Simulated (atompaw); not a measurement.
Run report: Se, pseudopotential generation

System: selenium (Se, Z = 34), core [Ar], reference valence 3d10 4s2 4p4, valence charge 16.
Method: PAW (atompaw) potential, PBE, scalar-relativistic, made with atompaw 4.2.0.5.

The input:
```
Se 34
GGA-PBE scalarrelativistic loggrid 1500 logderivrange -6 5 276
4 4 3 0 0 0
4 1 4
0 0 0
c
c
c
v
c
c
v
v
2
1.80 1.45 1.75 1.25
y
0.2
n
y
0.2
n
y
-3.25
n
custom rrkj vanderbiltortho sinc
3 0 troulliermartins
1.80
1.15
1.80
1.80
1.00
1.00
```

The lines that ask for output files, and the closing END, are left off the end of the input.

Hardware: 1 CPU thread, shared host.

Launched with:
```bash
atompaw < Se.input > Se.log
```

Output:
```
 Completed calculations for Se (AE)

 Exchange-correlation type: GGA, Perdew-Burke-Ernzerhof

 Radial integration grid is logarithmic
 r0 =   2.4881001E-04 h =   8.4595402E-03   n =      1500 rmax =   8.0000000E+01

 Scalar relativistic calculation

 AEatom converged in  43 iterations
   nz     =  34.00
   delta  =       3.205050692312E-16

 All Electron Orbital energies:
  n  l      occupancy      energy
  1  0      2.0000000E+00 -9.1911085E+02
  2  0      2.0000000E+00 -1.1812693E+02
  3  0      2.0000000E+00 -1.5692922E+01
  4  0      2.0000000E+00 -1.2706009E+00
  2  1      6.0000000E+00 -1.0389866E+02
  3  1      6.0000000E+00 -1.1243822E+01
  4  1      4.0000000E+00 -4.7858400E-01
  3  2      1.0000000E+01 -3.9046079E+00

 Total energy
   Total                    :    -4859.92702263405772

 ---
 Completed calculations for Se (SC)

 Exchange-correlation type: GGA, Perdew-Burke-Ernzerhof

 Radial integration grid is logarithmic
 r0 =   2.4881001E-04 h =   8.4595402E-03   n =      1500 rmax =   8.0000000E+01

 Scalar relativistic calculation

 SCatom converged in   2 iterations
   nz     =  34.00
   delta  =       6.858168891441E-17

 Valence Electron Orbital energies:
  n  l      occupancy      energy
   4  0      2.0000000E+00 -1.2706009E+00
   4  1      4.0000000E+00 -4.7858400E-01
   3  2      1.0000000E+01 -3.9046079E+00

 Total energy
   Total                    :    -4859.92702263303090
   Valence                  :     -401.55360529410132

 PAW parameters:
       lmax =            2
         rc =    1.8076327383264899
        irc =         1052
   rc_shape =    1.4506854988493854
    rc_vloc =    1.7623285095318639
    rc_core =    1.2563334165551387
   Vloc: Norm-conserving Troullier-Martins with l= 3;e=   0.0000E+00
   Projector type: RRKJ pseudization + Vanderbilt ortho.
   Sinc^2 compensation charge shape zeroed at   1.4507E+00

 Number of basis functions     6
 No.   n  nodes  l      Energy         Cp coeff         Occ
  1    4    3    0   -0.1270601E+01 -0.8864144E+00  0.2000000E+01
  2  999    4    0    0.2000000E+00 -0.1085806E+01  0.0000000E+00
  3    4    2    1   -0.4785840E+00  0.6994926E+03  0.4000000E+01
  4  999    3    1    0.2000000E+00  0.2252948E+03  0.0000000E+00
  5    3    0    2   -0.3904608E+01  0.2808616E+03  0.1000000E+02
  6  999    1    2   -0.3250000E+01  0.2308475E+03  0.0000000E+00

 Eigenvalues of overlap operator (in the basis of projectors):
    1       -3.53315258E-01
    2        6.21586136E-01
    3        2.09515984E+00
    4        3.43827549E+00
    5        1.59104578E+03
    6        3.75194922E+04

The overlap operator has at least one negative eigenvalue!
It might be not positive definite...
Program is stopping.
This probably means that your projectors are too similar
or that your PAW basis is incomplete.
Advice: try to change your input parameters (f.i. : reference energies).
```

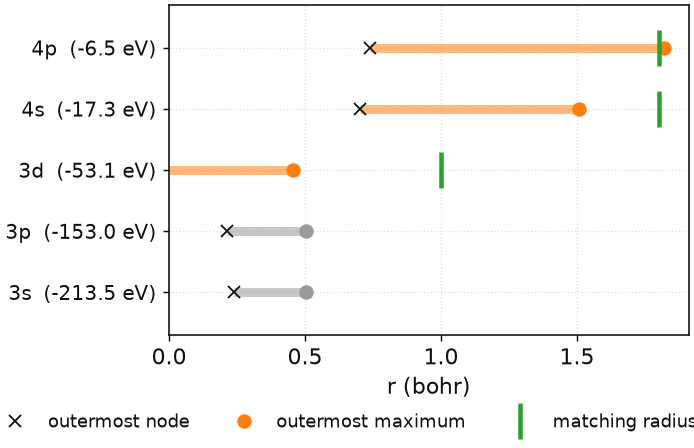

Fig. 1: Outer shells of the all-electron reference atom: each bar runs from the outermost node (or the nucleus) to the outermost maximum of u(r); the tick is the radius chosen for the pseudo-wave. Shells without a tick have no pseudo-wave of their own. Levels, nodes and maxima are from ld1.x, scalar-relativistic.

- Radii against the shells: 3d: 1.00 bohr, outside the maximum; 4s: 1.80 bohr, outside the maximum; 4p: 1.80 bohr, between node and maximum.

What the run reported:

| quantity | value |
| --- | --- |
| outcome | ended with an error |
| wall time | 5 s |

Diagnosis:

The generator stopped with the message “atompaw: The overlap operator has at least one negative eigenvalue!”. In words: the overlap operator built from these waves and projectors is not positive definite.
